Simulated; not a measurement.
# Dielectric response of LiCl (001) films, part 3 of 4

How well do thin rocksalt LiCl (001) films screen a perpendicular field?

Plane-wave DFT, LDA, built-in PAW (set soft_1); PAW set soft_1.

So far. Step 8 (Relaxing in the field, 6 atoms, field -0.05 V/Å): The dipole is -0.0253 e·Å, and the gap on the mesh 5.659 eV. Step 9 (Response with the atoms relaxed, 6 atoms, units 3): The induced dipole is that of a conductor 6.94 Å thick.

### Step 10. Relaxation, 10 atoms, units 5

This step: plane-wave DFT, LDA, built-in PAW (set soft_1); PAW set soft_1.

System of this step: LiCl (001), 5 units. The cell holds 10 atoms: 5 Li and 5 Cl. Cell: a = 3.635 Å, b = 3.635 Å, c = 28.280 Å, α = 90.0°, β = 90.0°, γ = 90.0°. It derives from LiCl (rocksalt LiCl). Vacuum lies along c.

The next thickness, treated alike, so that differences show the interior and the faces cancel.

File input.yaml:

```yaml
crystal:
  lattice:
    - [3.63452886, 0.0, 0.0]
    - [0.0, 3.63452886, 0.0]
    - [0.0, 0.0, 28.28]
  atoms:
    - { symbol: Li, position: [0.5, 0.5, 0.3182461103] }
    - { symbol: Cl, position: [0.0, 0.0, 0.3182461103] }
    - { symbol: Li, position: [0.0, 0.0, 0.4091230552] }
    - { symbol: Cl, position: [0.5, 0.5, 0.4091230552] }
    - { symbol: Li, position: [0.5, 0.5, 0.5] }
    - { symbol: Cl, position: [0.0, 0.0, 0.5] }
    - { symbol: Li, position: [0.0, 0.0, 0.5908769448] }
    - { symbol: Cl, position: [0.5, 0.5, 0.5908769448] }
    - { symbol: Li, position: [0.5, 0.5, 0.6817538897] }
    - { symbol: Cl, position: [0.0, 0.0, 0.6817538897] }
kpoints:
  mp_grid: { grid: [8, 8, 1] }
hamiltonian:
  xc: lda
  pseudopotentials: { kind: paw, paw: { folder: soft_1 }, xc_functional: pbe }
scf:
  occupations: { method: fixed }
  convergence: { dr2_threshold: 1.0e-09 }
efield:
  axis: 3
  dipole_correction: true
  ramp_position: 0.97
  ramp_width: 0.06
relax:
  f_tol: 0.003
  max_steps: 100
output:
  write_potential: true
  write_density: true
  volumetric_format: npy
```

On the command line:

```sh
dft run input.yaml --threads 4 --pin off --max-ram 8192MiB --backend cpu --events-out ev --progress --plain --runs-dir out
```

Numbers of over 12 decimals in the logs are rounded to 6 here.

What it wrote:

```text
[...]
Crystal: 10 atoms, lattice volume = 373.573 Å³
Basis set: ecut = 420 eV, 7223 PW (Γ)
Bands: 35, of which v1, the nominal top of the filled ones, is band 25 counted from 1 (24 counted from 0)
Symmetry: 8 space group operations
k-points: 15 of 64
[...]
- { symbol: Cl, position: [0, 0.0, 0.326336] }
    - { symbol: Li, position: [0, 0.0, 0.412613] }
    - { symbol: Cl, position: [0.5, 0.5, 0.414495] }
    - { symbol: Li, position: [0.5, 0.5, 0.500000] }
    - { symbol: Cl, position: [0, 0.0, 0.500000] }
    - { symbol: Li, position: [0, 0.0, 0.587387] }
    - { symbol: Cl, position: [0.5, 0.5, 0.585505] }
    - { symbol: Li, position: [0.5, 0.5, 0.668398] }
    - { symbol: Cl, position: [0, 0.0, 0.673664] }
[key lines of the parts left out:]
SCF converged after 5 iterations
Free energy (F): -6246.822317 eV
Fermi energy:    -3.228933 eV
Dipole field:    D = 0.000000 V/Å  (p = 0.000000 e·Å, saw-weighted, corrected)
Work function:   Φ+ = 7.1120 eV   Φ− = 7.1121 eV
```

It took 13 s on 4 threads of AMD EPYC 7R13 (Zen 3), shared host; peak memory 0.7 GiB.

Step by step:

| step | energy less that of the first step (eV) | largest force component (eV/Å) |
| --- | --- | --- |
| 1 | 0.0000 | 0.3773 |
| 2 | -0.0916 | 0.1775 |
| 3 | -0.1354 | 0.1256 |
| 4 | -0.1416 | 0.0038 |
| 5 | -0.1417 | 0.0002 |

Forces are held to the 8 operations that the run works with; a distortion that breaks them can't arise in this run.

The atoms that moved most (Å):

| atom | dx | dy | dz | length |
| --- | --- | --- | --- | --- |
| Li1 | 0.000 | 0.000 | 0.378 | 0.378 |
| Li9 | 0.000 | 0.000 | -0.378 | 0.378 |
| Cl10 | 0.000 | 0.000 | -0.229 | 0.229 |
| Cl2 | 0.000 | 0.000 | 0.229 | 0.229 |
| Cl8 | 0.000 | 0.000 | -0.152 | 0.152 |
| Cl4 | 0.000 | 0.000 | 0.152 | 0.152 |
| Li3 | 0.000 | 0.000 | 0.099 | 0.099 |
| Li7 | 0.000 | 0.000 | -0.099 | 0.099 |

The relaxation took 5 steps and lowered the energy by 0.14 eV; the largest force on the free atoms ends at 2.4e-4 eV/Å.

The gap is 5.71 eV, with the valence edge 7.11 eV and the conduction edge 1.40 eV under the upper vacuum level.

### Step 11. Single point on the relaxed film, 10 atoms, units 5

The next thickness, treated alike, so that differences show the interior and the faces cancel.

input.yaml, the sections that differ from step 10:

```yaml
crystal:
  lattice:
    - [3.63452886, 0.0, 0.0]
    - [0.0, 3.63452886, 0.0]
    - [0.0, 0.0, 28.28]
  atoms:
    - { symbol: Li, position: [0.5, 0.5, 0.3316023047] }
    - { symbol: Cl, position: [0.0, 0.0, 0.3263363258] }
    - { symbol: Li, position: [0.0, 0.0, 0.4126126807] }
    - { symbol: Cl, position: [0.5, 0.5, 0.4144952095] }
    - { symbol: Li, position: [0.5, 0.5, 0.5000000003] }
    - { symbol: Cl, position: [0.0, 0.0, 0.4999999999] }
    - { symbol: Li, position: [0.0, 0.0, 0.5873873205] }
    - { symbol: Cl, position: [0.5, 0.5, 0.5855047897] }
    - { symbol: Li, position: [0.5, 0.5, 0.6683976959] }
    - { symbol: Cl, position: [0.0, 0.0, 0.6736636731] }
output:
  eigenvalues: true
  write_potential: true
  write_density: true
  volumetric_format: npy
  elf: true
# kpoints, hamiltonian, scf, efield: as in step 10
# relax: removed
```

What it wrote:

```text
[...]
Crystal: 10 atoms, lattice volume = 373.573 Å³
Basis set: ecut = 420 eV, 7223 PW (Γ)
Bands: 35, of which v1, the nominal top of the filled ones, is band 25 counted from 1 (24 counted from 0)
Symmetry: 8 space group operations
k-points: 15 of 64
[...]
k-point 1: bands = [... 21 lower, -3.4265, -3.4139, -3.3740, -3.2290, 2.7313, 2.7524, 3.8253, 4.1592, ... 6 higher]
  k-point 2: bands = [... 21 lower, -3.5343, -3.4385, -3.3730, -3.2461, 3.1718, 3.1727, 3.9754, 4.1797, ... 6 higher]
  k-point 14: bands = [... 21 lower, -4.3590, -4.3590, -3.9157, -3.9146, 4.3706, 4.4497, 4.7560, 5.0150, ... 6 higher]
[key lines of the parts left out:]
SCF converged after 9 iterations
Free energy (F): -6246.822317 eV
Fermi energy:    -3.228966 eV
Dipole field:    D = 0.000000 V/Å  (p = 0.000001 e·Å, saw-weighted, corrected)
Work function:   Φ+ = 7.1120 eV   Φ− = 7.1121 eV
```

Elapsed: 4.7 s, on 4 threads; peak memory 0.77 GiB; 18 s of CPU time.

The gap is 5.71 eV, with the valence edge 7.11 eV and the conduction edge 1.40 eV under the upper vacuum level.

### Step 12. Atoms held, 10 atoms, units 5, field 0.1 V/Å

Changes to input.yaml since step 11:

```diff
@@ -23,3 +23,3 @@
   occupations: { method: fixed }
-  convergence: { dr2_threshold: 1.0e-09 }
+  convergence: { dr2_threshold: 1.0e-10 }
 efield:
@@ -27,6 +27,6 @@
   dipole_correction: true
-  ramp_position: 0.97
-  ramp_width: 0.06
+  ramp_position: 0.9506
+  ramp_width: 0.0988
+  amplitude: 0.1
 output:
-  eigenvalues: true
   write_potential: true
@@ -34,2 +34 @@
   volumetric_format: npy
-  elf: true
```

What it wrote:

```text
[...]
Crystal: 10 atoms, lattice volume = 373.573 Å³
Basis set: ecut = 420 eV, 7223 PW (Γ)
Bands: 35, of which v1, the nominal top of the filled ones, is band 25 counted from 1 (24 counted from 0)
Symmetry: 8 space group operations
k-points: 15 of 64
[...]
k-point 0: bands = [... 21 lower, -3.4578, -3.4578, -3.1919, -3.1919, 2.2784, 2.7526, 3.4976, 3.8524, ... 6 higher]
  k-point 1: bands = [... 21 lower, -3.4347, -3.3974, -3.3427, -3.1855, 2.4886, 2.9777, 3.6876, 3.9336, ... 6 higher]
  k-point 2: bands = [... 21 lower, -3.5336, -3.4007, -3.3934, -3.1814, 2.9249, 3.4039, 3.9619, 4.1509, ... 6 higher]
  k-point 14: bands = [... 21 lower, -4.3408, -4.3408, -4.0752, -3.7557, 4.2344, 4.5780, 4.7496, 5.0007, ... 6 higher]
[key lines of the parts left out:]
SCF converged after 11 iterations
Free energy (F): -6246.825453 eV
Fermi energy:    -3.181410 eV
Dipole field:    D = 0.030385 V/Å  (p = 0.062730 e·Å, saw-weighted, corrected)
```

Run time: 4.8 s. Hardware: 4 threads; peak memory 0.71 GiB.

The dipole is 0.0627 e·Å, and the gap on the mesh 5.460 eV.

### Step 13. Single point, 10 atoms, units 5, field -0.1 V/Å

Changes to input.yaml since step 12:

```diff
@@ -29,3 +29,3 @@
   ramp_width: 0.0988
-  amplitude: 0.1
+  amplitude: -0.1
 output:
```

What it wrote:

```text
[...]
Crystal: 10 atoms, lattice volume = 373.573 Å³
Basis set: ecut = 420 eV, 7223 PW (Γ)
Bands: 35, of which v1, the nominal top of the filled ones, is band 25 counted from 1 (24 counted from 0)
Symmetry: 8 space group operations
k-points: 15 of 64
[...]
k-point 0: bands = [... 21 lower, -3.4578, -3.4578, -3.1919, -3.1919, 2.2784, 2.7526, 3.4976, 3.8524, ... 6 higher]
  k-point 1: bands = [... 21 lower, -3.4347, -3.3974, -3.3427, -3.1855, 2.4886, 2.9777, 3.6876, 3.9336, ... 6 higher]
  k-point 2: bands = [... 21 lower, -3.5336, -3.4007, -3.3934, -3.1814, 2.9249, 3.4039, 3.9619, 4.1509, ... 6 higher]
  k-point 14: bands = [... 21 lower, -4.3408, -4.3408, -4.0752, -3.7557, 4.2344, 4.5780, 4.7496, 5.0007, ... 6 higher]
[key lines of the parts left out:]
SCF converged after 11 iterations
Free energy (F): -6246.825453 eV
Fermi energy:    -3.181409 eV
Dipole field:    D = -0.030385 V/Å  (p = -0.062730 e·Å, saw-weighted, corrected)
```

Wall time 4.8 s (4 threads); peak memory 0.72 GiB; 18 s of CPU time.

The dipole is -0.0627 e·Å, and the gap on the mesh 5.460 eV.

### Step 14. Response with the atoms held, 10 atoms, units 5

This step: plane-wave DFT, LDA, built-in PAW (set soft_1); response to a field along the normal, atoms held; PAW set soft_1.

Local field over the applied field, running mean. From the potentials at -0.1 and 0.1 V/Å; running mean over 2.57 Å, taken twice. The local field over applied field by z:

| z (Å) | local field over applied field |
| --- | --- |
| 6 | 0.962 |
| 8 | 0.623 |
| 10 | 0.328 |
| 12 | 0.325 |
| 14 | 0.323 |
| 16 | 0.325 |
| 18 | 0.321 |
| 20 | 0.558 |
| 22 | 0.939 |
| 24 | 0.999 |

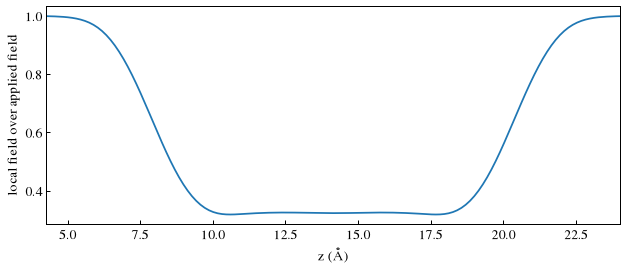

Local field over applied field, plotted against z.

The induced dipole is that of a conductor 8.59 Å thick.

### Step 15. Relaxing in the field, 10 atoms, units 5, field 0.05 V/Å

This step: plane-wave DFT, LDA, built-in PAW (set soft_1); PAW set soft_1.

The same pair of relaxations in the field for this thickness.

Changes to input.yaml since step 13:

```diff
@@ -27,5 +27,8 @@
   dipole_correction: true
-  ramp_position: 0.9506
-  ramp_width: 0.0988
-  amplitude: -0.1
+  ramp_position: 0.97
+  ramp_width: 0.06
+  amplitude: 0.05
+relax:
+  f_tol: 0.0006
+  max_steps: 70
 output:
```

What it wrote:

```text
[...]
Crystal: 10 atoms, lattice volume = 373.573 Å³
Basis set: ecut = 420 eV, 7223 PW (Γ)
Bands: 35, of which v1, the nominal top of the filled ones, is band 25 counted from 1 (24 counted from 0)
Symmetry: 8 space group operations
k-points: 15 of 64
[...]
- { symbol: Cl, position: [0, 0.0, 0.326220] }
    - { symbol: Li, position: [0, 0.0, 0.412699] }
    - { symbol: Cl, position: [0.5, 0.5, 0.414449] }
    - { symbol: Li, position: [0.5, 0.5, 0.500090] }
    - { symbol: Cl, position: [0, 0.0, 0.499913] }
    - { symbol: Li, position: [0, 0.0, 0.587458] }
    - { symbol: Cl, position: [0.5, 0.5, 0.585449] }
    - { symbol: Li, position: [0.5, 0.5, 0.668487] }
    - { symbol: Cl, position: [0, 0.0, 0.673532] }
[key lines of the parts left out:]
SCF converged after 6 iterations
Free energy (F): -6246.823328 eV
Fermi energy:    -3.227153 eV
Dipole field:    D = 0.019600 V/Å  (p = 0.040464 e·Å, saw-weighted, corrected)
```

Run time: 14 s. Hardware: 4 threads; peak memory 0.67 GiB; 52 s of CPU time.

No atom moved by 0.005 Å in the relaxation.

The relaxation took 6 steps and lowered the energy by 2.3e-4 eV; the largest force on the free atoms ends at 1.1e-4 eV/Å.

The dipole is 0.0405 e·Å, and the gap on the mesh 5.675 eV.

### Step 16. Relaxing in the field, 10 atoms, units 5, field -0.05 V/Å

The opposite sign, again from the field-free geometry; the difference of the two cancels what relaxes without a field.

Changes to input.yaml since step 15:

```diff
@@ -29,3 +29,3 @@
   ramp_width: 0.06
-  amplitude: 0.05
+  amplitude: -0.05
 relax:
```

What it wrote:

```text
[...]
Crystal: 10 atoms, lattice volume = 373.573 Å³
Basis set: ecut = 420 eV, 7223 PW (Γ)
Bands: 35, of which v1, the nominal top of the filled ones, is band 25 counted from 1 (24 counted from 0)
Symmetry: 8 space group operations
k-points: 15 of 64
[...]
- { symbol: Cl, position: [0, 0.0, 0.326468] }
    - { symbol: Li, position: [0, 0.0, 0.412543] }
    - { symbol: Cl, position: [0.5, 0.5, 0.414551] }
    - { symbol: Li, position: [0.5, 0.5, 0.499911] }
    - { symbol: Cl, position: [0, 0.0, 0.500087] }
    - { symbol: Li, position: [0, 0.0, 0.587301] }
    - { symbol: Cl, position: [0.5, 0.5, 0.585550] }
    - { symbol: Li, position: [0.5, 0.5, 0.668297] }
    - { symbol: Cl, position: [0, 0.0, 0.673779] }
[key lines of the parts left out:]
SCF converged after 5 iterations
Free energy (F): -6246.823328 eV
Fermi energy:    -3.227164 eV
Dipole field:    D = -0.019595 V/Å  (p = -0.040454 e·Å, saw-weighted, corrected)
```

Run time: 16 s. Hardware: 4 threads; peak memory 0.67 GiB.

No atom moved by 0.005 Å in the relaxation.

The relaxation took 7 steps and lowered the energy by 2.3e-4 eV; the largest force on the free atoms ends at 5.5e-5 eV/Å.

The dipole is -0.0405 e·Å, and the gap on the mesh 5.675 eV.

### Step 17. Response with the atoms relaxed, 10 atoms, units 5

This step: plane-wave DFT, LDA, built-in PAW (set soft_1); response to a field along the normal, atoms relaxed; PAW set soft_1.

Local field over the applied field, running mean. From the potentials at -0.05 and 0.05 V/Å; running mean over 2.57 Å, taken twice. Local field over applied field against z:

| z (Å) | local field over applied field |
| --- | --- |
| 6 | 0.922 |
| 8 | 0.521 |
| 10 | 0.141 |
| 12 | 0.0857 |
| 14 | 0.174 |
| 16 | 0.112 |
| 18 | 0.113 |
| 20 | 0.448 |
| 22 | 0.871 |
| 24 | 0.999 |

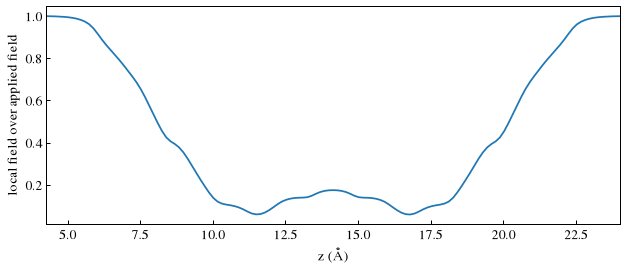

Local field over applied field against z.

The induced dipole is that of a conductor 11.08 Å thick.

### Step 18. Relaxation, 16 atoms, units 8

This step: plane-wave DFT, LDA, built-in PAW (set soft_1); PAW set soft_1.

System of this step: LiCl (001), 8 units. The cell holds 16 atoms: 8 Li and 8 Cl. Cell: a = 3.635 Å, b = 3.635 Å, c = 35.990 Å, α = 90.0°, β = 90.0°, γ = 90.0°. It derives from LiCl (rocksalt LiCl). Vacuum lies along c.

The next thickness, treated alike, so that differences show the interior and the faces cancel.

File input.yaml:

```yaml
crystal:
  lattice:
    - [3.63452886, 0.0, 0.0]
    - [0.0, 3.63452886, 0.0]
    - [0.0, 0.0, 35.99]
  atoms:
    - { symbol: Li, position: [0.5, 0.5, 0.2500694637] }
    - { symbol: Cl, position: [0.0, 0.0, 0.2500694637] }
    - { symbol: Li, position: [0.0, 0.0, 0.3214781884] }
    - { symbol: Cl, position: [0.5, 0.5, 0.3214781884] }
    - { symbol: Li, position: [0.5, 0.5, 0.392886913] }
    - { symbol: Cl, position: [0.0, 0.0, 0.392886913] }
    - { symbol: Li, position: [0.0, 0.0, 0.4642956377] }
    - { symbol: Cl, position: [0.5, 0.5, 0.4642956377] }
    - { symbol: Li, position: [0.5, 0.5, 0.5357043623] }
    - { symbol: Cl, position: [0.0, 0.0, 0.5357043623] }
    - { symbol: Li, position: [0.0, 0.0, 0.607113087] }
    - { symbol: Cl, position: [0.5, 0.5, 0.607113087] }
    - { symbol: Li, position: [0.5, 0.5, 0.6785218116] }
    - { symbol: Cl, position: [0.0, 0.0, 0.6785218116] }
    - { symbol: Li, position: [0.0, 0.0, 0.7499305363] }
    - { symbol: Cl, position: [0.5, 0.5, 0.7499305363] }
kpoints:
  mp_grid: { grid: [8, 8, 1] }
hamiltonian:
  xc: lda
  pseudopotentials: { kind: paw, paw: { folder: soft_1 }, xc_functional: pbe }
scf:
  occupations: { method: fixed }
  convergence: { dr2_threshold: 1.0e-09 }
efield:
  axis: 3
  dipole_correction: true
  ramp_position: 0.97
  ramp_width: 0.06
relax:
  f_tol: 0.003
  max_steps: 100
output:
  write_potential: true
  write_density: true
  volumetric_format: npy
```

What it wrote:

```text
[...]
Crystal: 16 atoms, lattice volume = 475.421 Å³
Basis set: ecut = 420 eV, 9225 PW (Γ)
Bands: 56, of which v1, the nominal top of the filled ones, is band 40 counted from 1 (39 counted from 0)
Symmetry: 8 space group operations
k-points: 15 of 64
[...]
- { symbol: Li, position: [0.5, 0.5, 0.533950] }
    - { symbol: Cl, position: [0, 0.0, 0.533724] }
    - { symbol: Li, position: [0, 0.0, 0.601022] }
    - { symbol: Cl, position: [0.5, 0.5, 0.601553] }
    - { symbol: Li, position: [0.5, 0.5, 0.670165] }
    - { symbol: Cl, position: [0, 0.0, 0.668510] }
    - { symbol: Li, position: [0, 0.0, 0.733654] }
    - { symbol: Cl, position: [0.5, 0.5, 0.737865] }
[key lines of the parts left out:]
SCF converged after 6 iterations
Free energy (F): -9995.203788 eV
Fermi energy:    -2.196263 eV
Dipole field:    D = 0.000000 V/Å  (p = 0.000000 e·Å, saw-weighted, corrected)
Work function:   Φ+ = 7.0707 eV   Φ− = 7.0707 eV
```

The job ended after 40 s (4 threads; peak memory 1 GiB).

The steps of the relaxation:

| step | energy less that of the first step (eV) | largest force component (eV/Å) |
| --- | --- | --- |
| 1 | 0.0000 | 0.3773 |
| 2 | -0.0937 | 0.1785 |
| 3 | -0.1583 | 0.1663 |
| 4 | -0.2035 | 0.0171 |
| 5 | -0.2072 | 0.0131 |
| 6 | -0.2073 | 0.0053 |
| 7 | -0.2073 | 0.0013 |

The run keeps the 8 symmetry operations that it works with, so distortions that break them were not tested.

The atoms that moved most (Å):

| atom | dx | dy | dz | length |
| --- | --- | --- | --- | --- |
| Li1 | 0.000 | 0.000 | 0.586 | 0.586 |
| Li15 | 0.000 | 0.000 | -0.586 | 0.586 |
| Cl16 | 0.000 | 0.000 | -0.434 | 0.434 |
| Cl2 | 0.000 | 0.000 | 0.434 | 0.434 |
| Cl4 | 0.000 | 0.000 | 0.360 | 0.360 |
| Cl14 | 0.000 | 0.000 | -0.360 | 0.360 |
| Li13 | 0.000 | 0.000 | -0.301 | 0.301 |
| Li3 | 0.000 | 0.000 | 0.301 | 0.301 |

The electron's electrostatic potential energy less the highest filled level oscillates, so the rows of the table below give means over windows of 2.37 Å about each position, cut where the curve ends. Its maxima inside the range that stand out by 2 % of the span (Å: eV): 12.0: 0.478, 14.4: 0.542, 16.7: 0.523, 19.3: 0.523, 21.6: 0.542, 24.0: 0.478. Its minima: 10.7: -0.160, 13.2: -0.0577, 15.6: -0.0861, 18.1: -0.0733, 20.4: -0.0861, 22.8: -0.0577, 25.3: -0.160.

Running mean over 2.57 Å of the planar mean; the ramp of the sawtooth is left out. Electron's electrostatic potential energy less the highest filled level against z; means over each step:

| z (Å) | electron's electrostatic potential energy less the highest filled level (eV) |
| --- | --- |
| 4.59 | 7.07 |
| 6.96 | 6.54 |
| 9.33 | 1.07 |
| 11.70 | 0.207 |
| 14.07 | 0.270 |
| 16.44 | 0.253 |
| 18.81 | 0.253 |
| 21.18 | 0.260 |
| 23.55 | 0.230 |
| 25.92 | 0.306 |
| 28.29 | 5.08 |
| 30.66 | 7.07 |

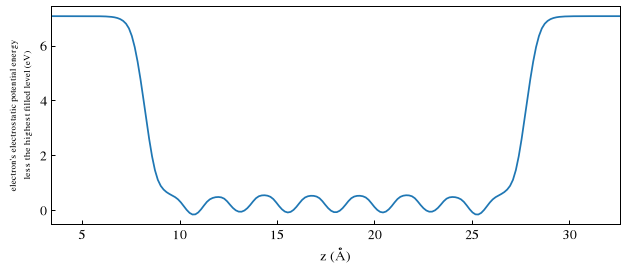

Electron's electrostatic potential energy less the highest filled level against z.

The relaxation took 7 steps and lowered the energy by 0.21 eV; the largest force on the free atoms ends at 0.0013 eV/Å.

The gap is 5.70 eV, with the valence edge 7.07 eV and the conduction edge 1.37 eV under the upper vacuum level.

### Step 19. Side by side

Times are for 4 threads of AMD EPYC 7R13 (Zen 3), shared host. Results by setting:

| no. | units | gap by band count (eV) | ionisation energy, upper face (eV) | electron affinity, upper face (eV) | time | memory (GiB) |
| --- | --- | --- | --- | --- | --- | --- |
| 1 | 3 | 5.669 | 7.138 | 1.469 | 7 s | 0.57 |
| 2 | 5 | 5.714 | 7.112 | 1.398 | 13 s | 0.70 |
| 3 | 8 | 5.701 | 7.071 | 1.369 | 40 s | 1.00 |

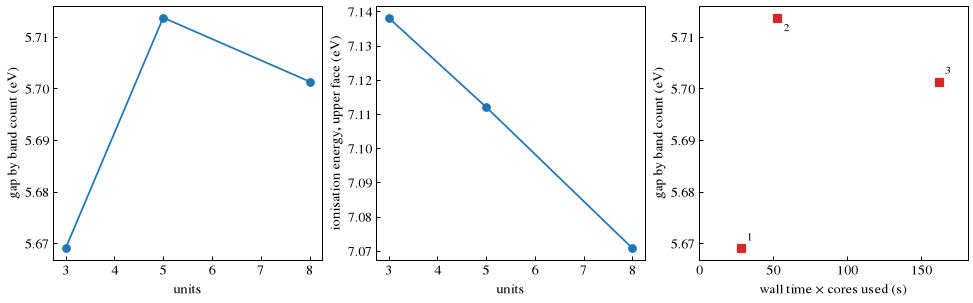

The series as plots; the last panel sets the first result against cost, with the runs numbered as in the table.

The valence density, planar mean (3) oscillates, so the rows of the table below give means over windows of 2 Å about each position, cut where the curve ends. Its maxima inside the range that stand out by 2 % of the span (Å: e/Å³): 9.3: 0.637, 11.6: 0.642, 13.9: 0.637. Its minima: 10.3: 0.100, 12.9: 0.100.

The runs together. Table of valence density, planar mean by z; means over each step:

| z (Å) | 3 (e/Å³) | 5 (e/Å³) | 8 (e/Å³) |
| --- | --- | --- | --- |
| 4 | 9.0e-7 | 0 | 0 |
| 6 | 4.6e-4 | 3.1e-4 | 1.6e-4 |
| 8 | 0.143 | 0.110 | 0.0713 |
| 10 | 0.287 | 0.303 | 0.324 |
| 12 | 0.337 | 0.347 | 0.354 |
| 14 | 0.351 | 0.353 | 0.343 |
| 16 | 0.0165 | 0.323 | 0.296 |
| 18 | 3.1e-5 | 0.270 | 0.251 |
| 20 | 0 | 0.185 | 0.295 |
| 22 | 0 | 7.4e-4 | 0.343 |

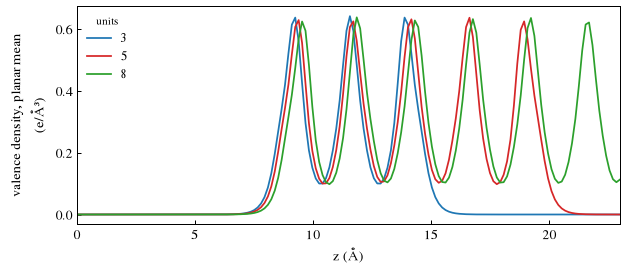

Valence density, planar mean, plotted against z.

(Part 3 of 4 ends here.)

[Logs are printed without paths, hosts, clocks, repeated set-up lines and the standing remarks that a program may print on its own settings, such as how far it seeks lower states.]

[Hosts, paths, dates, database ids (printed as entryN), source tags and the programs' standing remarks are cut or masked in the printed files.]

[Maps of the electrostatic potential energy from the program leave out the sawtooth potential of an applied field or a dipole correction, so their vacuum need not be flat; planar profiles and work functions include it.]
